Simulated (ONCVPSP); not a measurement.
**Pseudopotential generation for Zn: ONCV, PBE**

Task: generate the file, and judge it by its errors in other configurations, its logarithmic derivatives, its ghosts and its cutoff.

The numbers are computed with ONCVPSP 4.0.1.1 (patched build) (PBE, scalar-relativistic, spin-unpolarised reference atom).

15 further runs of the same task are left out: 2 that didn't finish, 13 set aside as unsound or not needed.

### 1 The design

Typed settings, in words:

```
element                 : zinc (Zn, Z = 30)
type                    : optimised norm-conserving Vanderbilt (ONCV)
frozen core             : [Ne]
valence charge          : 20
reference configuration : 3s2 3p6 3d10 4s2
partial waves           : 3s+4s: rc 1.20 bohr, ncon 5, nbas 10, qcut 10.1 1/bohr, 2 projectors; 3p: rc 0.80 bohr, ncon 4, nbas 9, qcut 18.6 1/bohr, 1 projector; 3d: rc 0.80 bohr, ncon 4, nbas 9, qcut 17.6 1/bohr, 2 projectors, debl 2 Ha
local potential         : polynomial inside 0.50 bohr (lpopt 3, dvloc0 0 Ha)
core correction         : Teter function, fcfact 3.25, rcfact 1.35
```

An earlier all-electron run gives the scale for the radii.

All-electron outer shells of the reference configuration (PBE, scalar-relativistic, ld1.x):

```
shell  level (eV)  outermost node (bohr)  outermost maximum (bohr)
   2p    -1004.03                      –                      0.15
   3s     -129.23                   0.28                      0.59
   3p      -83.40                   0.25                      0.59
   3d      -10.14                      –                      0.57
   4s       -5.98                   0.85                      2.09
   4p       -1.12                   0.92                      3.08
```

### 2 Generating the potential

Zn.dat

```
# ATOM AND REFERENCE CONFIGURATION
# atsym  z   nc   nv     iexc    psfile
  Zn 30.00    3    4        4      upf
#
#   n    l    f
    1    0    2.00
    2    0    2.00
    2    1    6.00
    3    0    2.00
    3    1    6.00
    3    2   10.00
    4    0    2.00
#
# PSEUDOPOTENTIAL AND OPTIMIZATION
# lmax
    2
#
#   l,   rc,      ep,       ncon, nbas, qcut
    0    1.20    0.00    5   10   10.10
    1    0.80    0.00    4    9   18.60
    2    0.80    0.00    4    9   17.60
#
# LOCAL POTENTIAL
# lloc, lpopt,  rc(5),   dvloc0
    4    3    0.50    0.00
#
# VANDERBILT-KLEINMAN-BYLANDER PROJECTORs
# l, nproj, debl
    0    2    1.60
    1    1    0.50
    2    2    2.00
#
# MODEL CORE CHARGE
# icmod, fcfact, rcfact
    3    3.25    1.35
#
# LOG DERIVATIVE ANALYSIS
# epsh1, epsh2, depsh
   -6.00    5.00    0.04
#
# OUTPUT GRID
# rlmax, drl
    6.00    0.01
#
# TEST CONFIGURATIONS
# ncnf
    4
# nvcnf
#   n    l    f
    4
    3    0    2.00
    3    1    6.00
    3    2   10.00
    4    0    1.00
#
    4
    3    0    2.00
    3    1    6.00
    3    2   10.00
    4    0    0.00
#
    4
    3    0    2.00
    3    1    6.00
    3    2    9.00
    4    0    0.00
#
    5
    3    0    2.00
    3    1    6.00
    3    2   10.00
    4    0    0.00
    4    1    2.00
#
```

Command:

```console
oncvpsp.x < Zn.dat > Zn.out
```

The output, Zn.out (without the consistency checks and plot data):

```text
ONCVPSP  (Optimized Norm-Conservinng Vanderbilt PSeudopotential)
scalar-relativistic version 4.0.1.1, modified

#   n    l    f        energy (Ha)
    1    0    2.00    -3.5006446E+02
    2    0    2.00    -4.2567923E+01
    2    1    6.00    -3.6897366E+01
    3    0    2.00    -4.7492011E+00
    3    1    6.00    -3.0649849E+00
    3    2   10.00    -3.7265387E-01
    4    0    2.00    -2.1971926E-01

Reference configufation results
  iterations    29
  all-electron total energy (Ha)   -1.79601874D+03

Begin loop to  construct optimized pseudo wave functions
and semi-local pseudopoentials for all angular momenta

Calculating optimized projector #   1

 for l=   0

    Fraction of norm inside rc  0.960905
    Optimizing pswf for qcut=  10.10 a_B^-1,  ecut=  51.03 Ha
    Residual kinetic energy error=  2.49D-05 Ha

    Energy error per electron        Cutoff
         Ha          eV             Ha
         0.01000     0.27211       26.49
         0.00100     0.02721       38.12
         0.00010     0.00272       45.89
         0.00001     0.00027      102.56

Calculating optimized projector #   2

 for l=   0

    Fraction of norm inside rc  0.042470
    Optimizing pswf for qcut=  10.10 a_B^-1,  ecut=  51.03 Ha
    Residual kinetic energy error=  1.03D-05 Ha

    Energy error per electron        Cutoff
         Ha          eV             Ha
         0.01000     0.27211       10.48
         0.00100     0.02721       31.84
         0.00010     0.00272       42.70
         0.00001     0.00027       51.74

Calculating optimized projector #   1

 for l=   1

    Fraction of norm inside rc  0.670158
    Optimizing pswf for qcut=  18.57 a_B^-1,  ecut= 172.50 Ha
    Residual kinetic energy error=  6.65D-08 Ha

    Energy error per electron        Cutoff
         Ha          eV             Ha
         0.01000     0.27211       61.71
         0.00100     0.02721      100.26
         0.00010     0.00272      124.72
         0.00001     0.00027      142.98

   Wellstate for l =  2  n =  4
     eigenvalue =   1.6273
     asymptotic potential =   2.1273
     half-point radius =  2.2804

Calculating optimized projector #   1

 for l=   2

    Fraction of norm inside rc  0.520837
    Optimizing pswf for qcut=  17.58 a_B^-1,  ecut= 154.53 Ha
    Residual kinetic energy error=  3.83D-05 Ha

    Energy error per electron        Cutoff
         Ha          eV             Ha
         0.01000     0.27211      110.48
         0.00100     0.02721      130.25
         0.00010     0.00272      146.38
         0.00001     0.00027      346.90

Calculating optimized projector #   2

 for l=   2

    Fraction of norm inside rc  0.097329
    Optimizing pswf for qcut=  17.58 a_B^-1,  ecut= 154.53 Ha
    Residual kinetic energy error=  1.77D-05 Ha

    Energy error per electron        Cutoff
         Ha          eV             Ha
         0.01000     0.27211      100.08
         0.00100     0.02721      124.61
         0.00010     0.00272      142.65
         0.00001     0.00027      161.34

Construct Vanderbilt / Kleinmman-Bylander projectors

B matrix Hermiticity error, ll=   0
   1   2    5.5179E-04

  Orthonormal projector coefficients  2.8285E+01  3.5750E+00

B matrix Hermiticity error, ll=   2
   1   2    3.3926E-04

  Orthonormal projector coefficients -1.2909E+01 -4.0492E+00

Model core correction analysis
  based on d2Exc/dn_idn_j

d2excae - all-electron derivatives

   -4.422430D-02   -4.108143D-02   -3.009841D-02   -1.791750D-03
   -4.108160D-02   -3.956075D-02   -2.971718D-02   -2.123797D-03
   -3.009875D-02   -2.971738D-02   -2.747084D-02   -6.134413D-03
   -1.791628D-03   -2.123548D-03   -6.133193D-03   -3.284590D-02

d2excps - pseudofunction derivatives with no core correction

   -5.080557D-02   -4.112516D-02   -3.324803D-02   -2.311423D-03
   -4.112581D-02   -4.024498D-02   -3.283388D-02   -2.113667D-03
   -3.324910D-02   -3.283404D-02   -2.945828D-02   -6.263720D-03
   -2.311054D-03   -2.113413D-03   -6.262503D-03   -3.287911D-02

rms 2nd derivative error    2.339630E-03

rmatch, rhocmatch    0.3283  103.0624

Teter function model core charge with specified parameters

d2excps - pseudofunction derivatives with core correction

   -4.078778D-02   -3.896304D-02   -3.156295D-02   -1.704634D-03
   -3.896298D-02   -3.941615D-02   -3.195154D-02   -1.980169D-03
   -3.156308D-02   -3.195172D-02   -2.853834D-02   -6.163885D-03
   -1.704498D-03   -1.979915D-03   -6.162668D-03   -3.284262D-02

rms 2nd derivative error    1.505786E-03

Pseudoatom total energy -226.920919

Diagnostic tests using Vanderbilt-Kleinman-Bylander pseudopotentials
  1 or more projectors used as specified by nproj input data

   l    rcore       rmatch      e in        delta e   norm test  slope test

   0   1.2024657   1.2389752  -4.7492011   0.0000091   1.0002553   1.0002312
   0   1.2024657   1.2389752  -0.2197193   0.0000064   1.0000473   1.0000374

   1   0.8005897   0.8248974  -3.0649849  -0.0000984   0.9999899   1.0000507

   2   0.8005897   0.8248974  -0.3726539   0.0000027   1.0001729   1.0001522
   2   0.8005897   0.8248974   1.6273461  -0.0000440   1.0004499   1.0004499

 Testing for bound ghosts
   n   l    E NL Schr. Eq   E Basis Diag.   E Cutoff

   1   0       -4.749192       -4.749190    310.85
   2   0       -0.219713       -0.057693    310.85

   2   1       -3.065083       -3.062180    471.69

   3   2       -0.372651       -0.325149    690.58

 Testing for highly-localized positive-energy ghosts
       l    <radius>/rc     E Basis Diag.   E Cutoff

       0        0.915721       14.941075    310.85  WARNING - GHOST(+)

Test configuration 0

   n   l     f        eae           eps        diff
   1   0  2.0000 -350.06445616
   2   0  2.0000  -42.56792348
   2   1  6.0000  -36.89736575
   3   0  2.0000   -4.74920109   -4.74919203    9.06D-06
   3   1  6.0000   -3.06498485   -3.06508322   -9.84D-05
   3   2 10.0000   -0.37265387   -0.37265120    2.68D-06
   4   0  2.0000   -0.21971926   -0.21971290    6.36D-06

    Total energies and differences
      AE_ref= -1.79601874D+03  AE_tst= -1.79601874D+03  dif=  0.00D+00
      PS_ref= -2.26920919D+02  PS_tst= -2.26920919D+02  dif=  2.84D-14
      PSP excitation error= -2.84D-14

Test configuration 1

   n   l     f        eae           eps        diff
   1   0  2.0000 -350.42135238
   2   0  2.0000  -42.91734076
   2   1  6.0000  -37.24740084
   3   0  2.0000   -5.10449800   -5.10420887    2.89D-04
   3   1  6.0000   -3.42081080   -3.42072996    8.08D-05
   3   2 10.0000   -0.72618666   -0.72625205   -6.54D-05
   4   0  1.0000   -0.51441851   -0.51437670    4.18D-05

    Total energies and differences
      AE_ref= -1.79601874D+03  AE_tst= -1.79565534D+03  dif=  3.63D-01
      PS_ref= -2.26920919D+02  PS_tst= -2.26557501D+02  dif=  3.63D-01
      PSP excitation error= -1.69D-05

Test configuration 2

   n   l     f        eae           eps        diff
   1   0  2.0000 -350.83756540
   2   0  2.0000  -43.32207430
   2   1  6.0000  -37.65307431
   3   0  2.0000   -5.51656336   -5.51595877    6.05D-04
   3   1  6.0000   -3.83325218   -3.83291718    3.35D-04
   3   2 10.0000   -1.13393886   -1.13412090   -1.82D-04

    Total energies and differences
      AE_ref= -1.79601874D+03  AE_tst= -1.79497759D+03  dif=  1.04D+00
      PS_ref= -2.26920919D+02  PS_tst= -2.25879753D+02  dif=  1.04D+00
      PSP excitation error= -1.32D-05

Test configuration 3

   n   l     f        eae           eps        diff
   1   0  2.0000 -351.62881192
   2   0  2.0000  -44.13272502
   2   1  6.0000  -38.46184034
   3   0  2.0000   -6.28704514   -6.28872714   -1.68D-03
   3   1  6.0000   -4.59603184   -4.59636009   -3.28D-04
   3   2  9.0000   -1.86385530   -1.86393640   -8.11D-05

    Total energies and differences
      AE_ref= -1.79601874D+03  AE_tst= -1.79348800D+03  dif=  2.53D+00
      PS_ref= -2.26920919D+02  PS_tst= -2.24389864D+02  dif=  2.53D+00
      PSP excitation error= -3.15D-04

Test configuration 4

   n   l     f        eae           eps        diff
   1   0  2.0000 -350.21604895
   2   0  2.0000  -42.71095893
   2   1  6.0000  -37.04090446
   3   0  2.0000   -4.90057080   -4.89927697    1.29D-03
   3   1  6.0000   -3.21675514   -3.21550599    1.25D-03
   3   2 10.0000   -0.52061130   -0.51959847    1.01D-03
   4   1  2.0000   -0.10519490   -0.10526412   -6.92D-05

    Total energies and differences
      AE_ref= -1.79601874D+03  AE_tst= -1.79563073D+03  dif=  3.88D-01
      PS_ref= -2.26920919D+02  PS_tst= -2.26533946D+02  dif=  3.87D-01
      PSP excitation error=  1.04D-03
```

Run time: 5 s. Hardware: 1 thread of AMD EPYC 7R43, shared host.

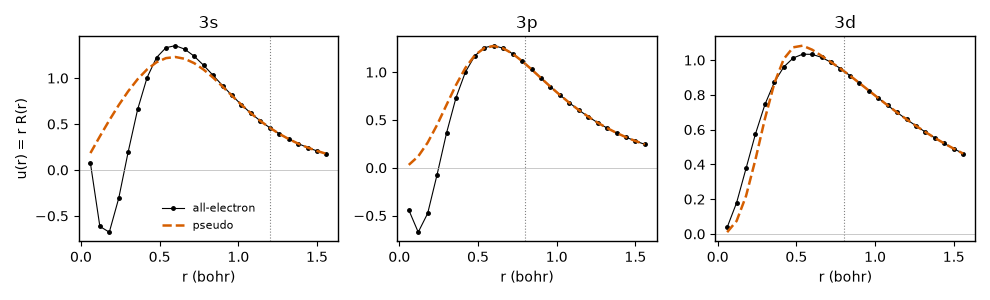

All-electron and pseudo partial waves (3s, 3p, 3d), with the matching radii dotted. The curves join 26 sampled radii, too few to resolve the innermost nodes.

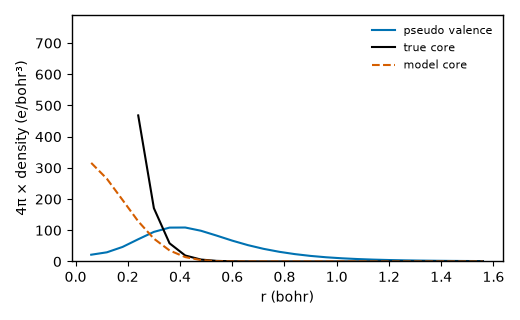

Valence density, true core and model core. The true core is left out near the nucleus, where the program caps it.

### 3 Transferability, from the output's test configurations

Energies count from the reference configuration 3s2 3p6 3d10 4s2; the error is all-electron less pseudo.

```tsv
valence configuration	charge	ΔE all-electron (eV)	error AE − PS (meV)
3s2 3p6 3d10 4s1	+1	9.889	-0.5
3s2 3p6 3d10 4s0	+2	28.331	-0.4
3s2 3p6 3d9 4s0	+3	68.865	-8.6
3s2 3p6 3d10 4s0 4p2	0	10.558	+28
```

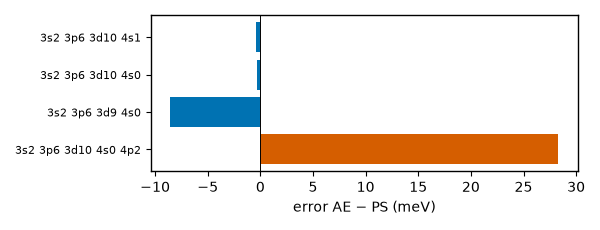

Error of the potential in each test configuration.

### 4 Does it scatter like the atom?

Taken from the files of the generation run. The phase is arctan(r·R′/R) of the radial function R, unwrapped, with energies in Ha. A pole is an energy at which the radial function vanishes at the test radius. The pseudo phase is shifted by a multiple of π to meet the all-electron one at the reference energy. Levels narrower than the energy grid can be missing from the poles. The last column is the largest difference on the grid between −0.5 and +0.5 Ha.

| channel | radius (bohr) | reference (Ha) | poles AE | poles PS | window around the reference with phases within 0.05 rad (Ha) | largest difference near zero (rad) |
| --- | --- | --- | --- | --- | --- | --- |
| s | 1.22 | -0.22 | -4.18 | -4.18 | the whole range | 0.000 |
| p | 0.81 | -3.06 | 2.38 | 2.23 | the whole range | 0.003 |
| d | 0.81 | -0.37 | 3.90 | 3.90 | the whole range | 0.000 |

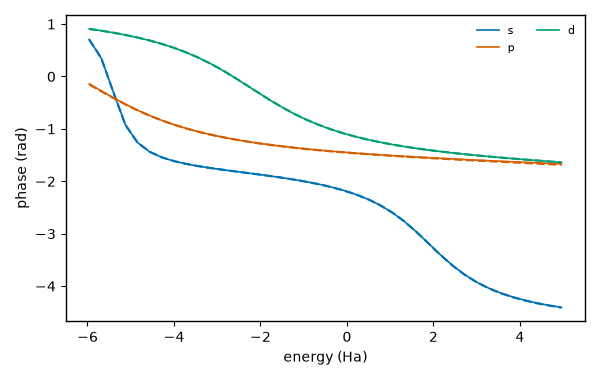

All-electron (solid) and pseudo (dashed) phases against energy.

### 5 Plane-wave cutoff and ghosts

Read off the output, the cutoffs (Ha) at which the residual kinetic energy of the hardest occupied pseudo-wave falls to 1 and 0.1 mHa per electron: 130 Ha and 146 Ha.

The program's own ghost test: no bound ghost flagged; GHOST(+) flagged for s at 406.6 eV.

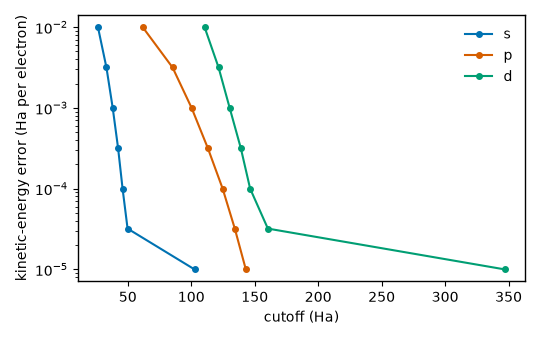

Convergence profile of the first projector's wave in each channel.

### 6 What came out

```
                                                quantity                              value
  cutoffs for 1 and 0.1 mHa per electron, occupied waves                  130 Ha and 146 Ha
                                            bound ghosts                         none found
                                          GHOST(+) flags                        s at 407 eV
                            largest test error (AE − PS)  +28 meV, for 3s2 3p6 3d10 4s0 4p2
largest phase difference near zero energy, channels read                          0.003 rad
 rms error of d²Exc/dn², without and with the model core                  2.34 and 1.51 mHa
```

By total energies transferability is fair: the largest error is 28 meV on 10.6 eV, for 3s2 3p6 3d10 4s0 4p2. By its cutoff, 130 Ha for the looser tolerance, it is very hard. At the looser tolerance the 3d wave is the slowest; 3p needs 100 Ha. The program's ghost test flags no bound state. Near zero energy the phases of the channels with partial waves agree within 0.003 rad. The program also flags highly localised states, GHOST(+) (s). All of this concerns the isolated atom, not yet a solid.
